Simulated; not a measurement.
**MgO: single-point calculation**

The run: single-point calculation of MgO (slab, 2 atoms in the cell). Method and program: DFT, PBE, norm-conserving pseudopotentials, the program's default files, scalar-relativistic, no spin polarisation.

It belongs to a series of runs on one base structure; here: norm-conserving files.

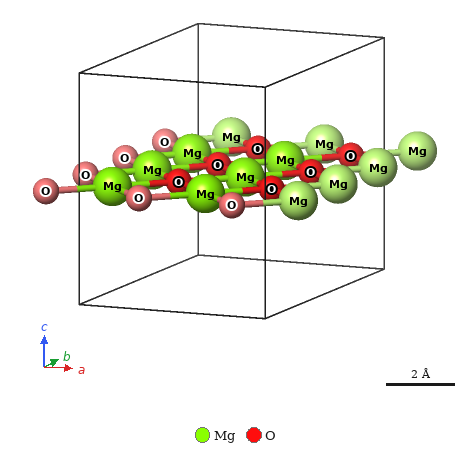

*The structure as given in the input (ball-and-stick view of the 2 × 3 repeat of the cell, with the vacuum cut short, seen slightly off an axis; neighbours outside the cell are drawn fainter).*

Near neighbours in the crystal (not all of them lie inside the picture): Mg has 4 O at 2.13 Å; O has 4 Mg at 2.13 Å.

## Input
```yaml
crystal:
  lattice:
    - [3.0079491112, 0.0, 0.0]
    - [0.0, 3.0079491112, 0.0]
    - [0.0, 0.0, 16.0]
  atoms:
    - { symbol: Mg, position: [0.25, 0.25, 0.5] }
    - { symbol: O, position: [0.75, 0.75, 0.5] }
kpoints:
  mp_grid: { grid: [10, 10, 1] }
scf:
  occupations: { method: fermi_dirac, width: 0.02 }
hamiltonian:
  xc: pbe
  pseudopotentials: { kind: nc }
output:
  forces: true
  stress: true
  eigenvalues: true
efield:
  axis: 3
  amplitude: 0
  dipole_correction: true
```

Run as:
```bash
dft run input.yaml --threads 1 --pin off --max-ram 3584MiB --backend cpu --events-out ev --progress --plain --runs-dir out
```

## The program's output
```
Engine: dft, aarch64-unknown-linux-gnu
Pseudopotentials: kind: nc
Pseudopotential: Mg, nc, valence charge 10, recommended cutoff 1142.878222 eV (normal), Mg.nc.paw
Pseudopotential: O, nc, valence charge 6, recommended cutoff 1240 eV (normal), O.nc.paw
Functional definition: PBE
  parameter kappa = 0.804
  parameter beta = 0.06672455060314922
  exchange = pbe_x(kappa = kappa, mu = beta*pi^2/3)
  correlation = pbe_c(beta = beta)
Crystal: 2 atoms, lattice volume = 144.764 Å³
Basis set: ecut = 1240 eV, 14403 PW (Γ), exchange–correlation on 72×72×384 points (8 copies of the dense FFT grid, shifted against one another)
Bands: 12, of which v1, the nominal top of the filled ones, is band 8 counted from 1 (7 counted from 0)
Symmetry: 8 space group operations
k-points: 21 of 100
Non-local potential: Mg, projectors of the file, l = 0: 2, l = 1: 2
Non-local potential: O, projectors of the file, l = 0: 2, l = 1: 2, l = 2: 1
Initial density: superposition of atomic densities (neutral atoms: chi_scale 0, normalization atom)
Initial wavefunctions: pseudopotential atomic-orbital guess
Functional: x = pbe(κ = 0.804, μ = 0.2195149727645171), c = pbe(β = 0.06672455060314922)
SCF iter   1: F=—  HF=-2085.212122 eV  |F-HF|=—  |Δ(HF+E_count)|=         —  Δρ=7.41e-2  dr2=9.86e0  ethr=3.10e-3  p=0.000 e·Å  D=1.50e-14 V/Å  ΔV_dip=-0.00 eV  dr2_dipole=1.77e-10  V_vac-E_F(+/−)=8.26/8.26 eV  ⟨swp⟩=7.6  Hψ=1961  notcnv=0
efield: sawtooth ramp at fractional position 0.9500 (placed from the atoms, in the widest stretch of the axis that holds none; the zero of the levels goes with the place), width 0.1000; the density the first Hamiltonian is built on has a dipole p = 0.000 e·Å; the dipole correction subtracts the counter field D = 1.50e-14 V/Å, which shifts the + side's vacuum level by -0.00 eV against the − side's; the planar-averaged density in the ramp window peaks in size at 2.7e-7 e/Å³
preconditioner: auto → none  [insulator: Δε(μ)=6.270 eV  Ē_g=12.417 eV  σ=0.020 eV  W_gap=1.00  n_scr=8 (ndim 8)  ℏωp=7.6 eV  f_vac=0.701  D(μ)=0.00/eV (n_scr^D=0)  ε∞_Penn≈1.4]
SCF iter   2: F=—  HF=-2083.455082 eV  |F-HF|=—  |Δ(HF+E_count)|=    1.76e0  Δρ=7.24e-2  dr2=5.01e0  ethr=3.10e-3  p=0.000 e·Å  D=1.05e-5 V/Å  ΔV_dip=-0.00 eV  dr2_dipole=7.59e-10  V_vac-E_F(+/−)=3.14/3.14 eV  ⟨swp⟩=4.0  Hψ=808  notcnv=0
SCF iter   3: F=—  HF=-2082.394006 eV  |F-HF|=—  |Δ(HF+E_count)|=    1.06e0  Δρ=1.07e-2  dr2=2.40e-1  ethr=3.10e-3  p=-0.000 e·Å  D=-8.20e-7 V/Å  ΔV_dip=0.00 eV  dr2_dipole=9.71e-13  V_vac-E_F(+/−)=4.74/4.74 eV  ⟨swp⟩=3.0  Hψ=633  notcnv=0
SCF iter   4: F=—  HF=-2082.389219 eV  |F-HF|=—  |Δ(HF+E_count)|=   4.79e-3  Δρ=9.19e-3  dr2=2.06e-1  ethr=1.50e-3  p=0.000 e·Å  D=1.57e-6 V/Å  ΔV_dip=-0.00 eV  dr2_dipole=4.34e-12  V_vac-E_F(+/−)=2.75/2.75 eV  ⟨swp⟩=3.6  Hψ=569  notcnv=0
SCF iter   5: F=—  HF=-2082.355524 eV  |F-HF|=—  |Δ(HF+E_count)|=   3.37e-2  Δρ=5.40e-3  dr2=7.05e-2  ethr=1.29e-3  p=0.000 e·Å  D=3.61e-6 V/Å  ΔV_dip=-0.00 eV  dr2_dipole=1.50e-11  V_vac-E_F(+/−)=3.15/3.15 eV  ⟨swp⟩=2.0  Hψ=397  notcnv=0
SCF iter   6: F=—  HF=-2082.338709 eV  |F-HF|=—  |Δ(HF+E_count)|=   1.68e-2  Δρ=9.13e-4  dr2=2.19e-3  ethr=4.41e-4  p=-0.000 e·Å  D=-7.55e-6 V/Å  ΔV_dip=0.00 eV  dr2_dipole=1.80e-10  V_vac-E_F(+/−)=3.55/3.55 eV  ⟨swp⟩=2.7  Hψ=413  notcnv=0
SCF iter   7: F=—  HF=-2082.338228 eV  |F-HF|=—  |Δ(HF+E_count)|=   4.81e-4  Δρ=1.48e-4  dr2=5.07e-5  ethr=1.37e-5  p=0.000 e·Å  D=9.77e-6 V/Å  ΔV_dip=-0.00 eV  dr2_dipole=2.98e-10  V_vac-E_F(+/−)=3.64/3.64 eV  ⟨swp⟩=2.5  Hψ=439  notcnv=0
SCF iter   8: F=—  HF=-2082.338015 eV  |F-HF|=—  |Δ(HF+E_count)|=   2.13e-4  Δρ=2.71e-5  dr2=1.69e-6  ethr=3.17e-7  p=-0.000 e·Å  D=-2.46e-5 V/Å  ΔV_dip=0.00 eV  dr2_dipole=1.90e-9  V_vac-E_F(+/−)=3.65/3.65 eV  ⟨swp⟩=2.1  Hψ=333  notcnv=0
SCF iter   9: F=-2082.338014 eV  HF=-2082.338014 eV  |F-HF|=1.59e-8  |Δ(HF+E_count)|=   1.49e-7  Δρ=4.16e-6  dr2=1.94e-8  ethr=6.25e-10  p=0.000 e·Å  D=3.14e-5 V/Å  ΔV_dip=-0.00 eV  dr2_dipole=3.12e-9  V_vac-E_F(+/−)=3.65/3.65 eV  ⟨swp⟩=7.3  Hψ=1791  notcnv=0
SCF 1 converged in 9 iterations: F = -2082.338014 eV  dr2 = 1.94e-8
```

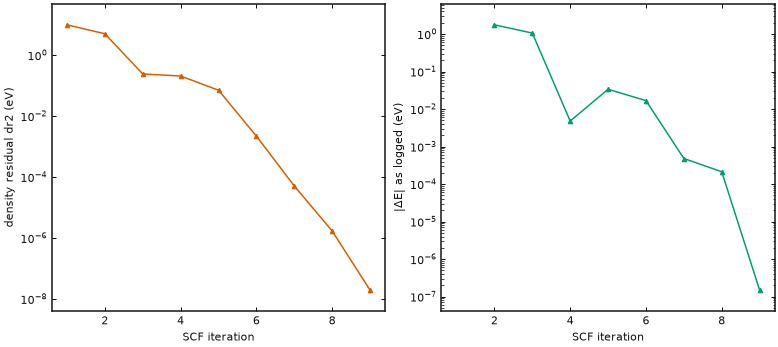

*Convergence of the self-consistent field: density residual dr2 and size of the energy change against the SCF iteration.*

The residual falls at every step.

```
SCF converged after 9 iterations
Free energy (F): -2082.338014 eV
Harris-Foulkes:  -2082.338014 eV  (|F-HF|=1.59e-8)
Internal energy: -2082.338014 eV  (E = F + TS)
E sigma→0 (E₀):  -2082.338014 eV
Fermi energy:    -1.915975 eV
Dipole field:    D = -0.000057 V/Å  (p = -0.000045 e·Å, saw-weighted, corrected)
Work function:   Φ+ = 3.6549 eV   Φ− = 3.6540 eV
Levels:          The Fermi level and band energies are counted from a zero that moves with the ramp; work functions are not
--- Per-component energies (eV) ---
  E_band       = -479.277650
  E_kinetic    = 1237.790393
  E_local      = -7412.192665  (includes V_loc(G=0)·N_el)
  E_nonlocal   = -592.934139
  E_hartree    = 3349.284305
  E_xc         = -343.859947
  E_vxc        = -410.508379  (∫ρ·V_xc dr)
  E_efield     = 0.000000  (sawtooth field / dipole correction)
  E_vefield    = 0.000000  (∫n·V_field dr)
  E_ewald      = 1679.574039
  E_smearing   = -0.000000  (= −TS)
  E_closure    = -0.000000  (closes the sum)
  Σ components = -2082.338014   (vs F -2082.338014, Δ=0.00e0)
--- Forces (eV/Å), atoms counted from 1 ---
  atom   1  Mg    -0.00000000     0.00000000    -0.00008811
  atom   2  O      0.00000000     0.00000000     0.00024879
  max |Σ_I F_I| component: 1.61e-4 eV/Å
--- Stress (GPa, compression-positive) ---
       -4.262409       0.000000       0.000000
        0.000000      -4.262409       0.000000
        0.000000       0.000000       0.000061
  P = ⅓ Tr σ = -2.8416 GPa (-28.416 kbar)
--- Band table (eV; the first three rows and the last of 21) ---
  k-point 0: bands = ["-76.7707", "-43.6906", "-43.4356", "-43.4356", "-19.0111", "-4.7262", "-3.5566", "-3.5566", "-0.6507", "1.1835", "1.7689", "3.1114"]
  k-point 1: bands = ["-76.7705", "-43.6903", "-43.4391", "-43.4351", "-18.9658", "-4.6512", "-3.9734", "-3.5488", "-0.3392", "1.3054", "1.9497", "3.2348"]
  k-point 2: bands = ["-76.7699", "-43.6896", "-43.4483", "-43.4341", "-18.8439", "-4.8430", "-4.4442", "-3.5282", "0.3630", "1.6523", "2.4753", "3.5987"]
  k-point 20: bands = ["-76.7661", "-43.6848", "-43.4654", "-43.4654", "-18.2189", "-5.6444", "-5.6444", "-3.1840", "4.0400", "6.7022", "6.8680", "6.8680"]
```

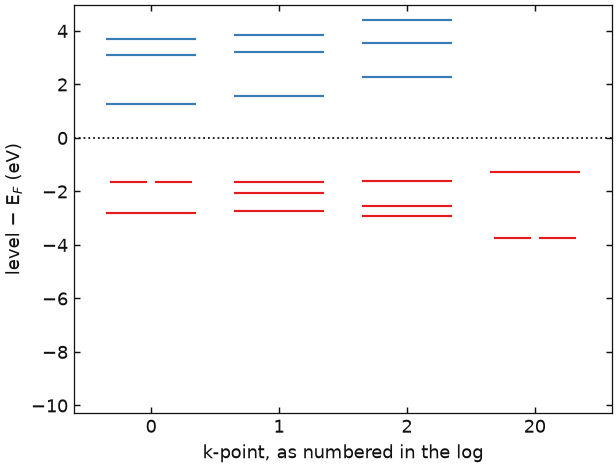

*Kohn–Sham levels near the Fermi level (dotted) at the few k-points that the log prints; levels within 0.02 eV of each other stand side by side.*

Among these points the highest filled and lowest empty levels are 2.53 eV apart, which is the gap on the mesh.

## Summary

| quantity | value |
| --- | --- |
| outcome | converged |
| electrons treated | 16 |
| free energy | −2082.3380 eV |
| Fermi energy | −1.916 eV |
| gap on the k-point mesh | 2.53 eV |
| largest force (length of the vector) | under 0.001 eV/Å |
| hardware | 1 thread of Arm Neoverse V1, 24 GiB of memory available, shared host |
| wall time | 21 s |
| peak memory | 0.53 GiB |
